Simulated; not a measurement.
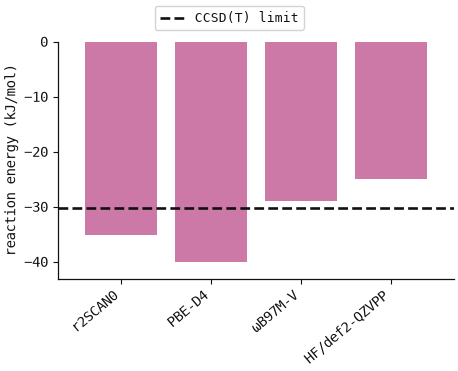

Electronic reaction energy of CH₄ClFSi (FC([SiH3])Cl) + PH₃SO (OPS) → SiPH₅SO (OP([SiH3])S) + CH₂ClF (FCCl) (SMILES in brackets) at several levels (functionals in def2-TZVPP unless a basis is named), isolated molecules at PBE0-D4 triple-zeta geometries, minima by their frequencies, no zero-point or thermal terms. The line is frozen-core CCSD(T) at the basis limit (MP2 extrapolated from triple and quadruple zeta, plus CCSD(T) less MP2 in a smaller set). No dispersion term is added to r2SCAN0.

> What do zero-point energy and temperature add?

Zero-point change 5.2 kJ/mol; at 298.15 K and 1 bar the CCSD(T) limit plus thermal terms gives an enthalpy of reaction of −24.4 and a free energy of −25.4 kJ/mol (harmonic PBE0-D4 modes, ideal gas).

> Which level comes closest to the line (CCSD(T) limit), and which misses most?

Closest ωB97M-V (−29.0 kJ/mol), against −30.3 kJ/mol; farthest PBE-D4 (−40.0 kJ/mol).
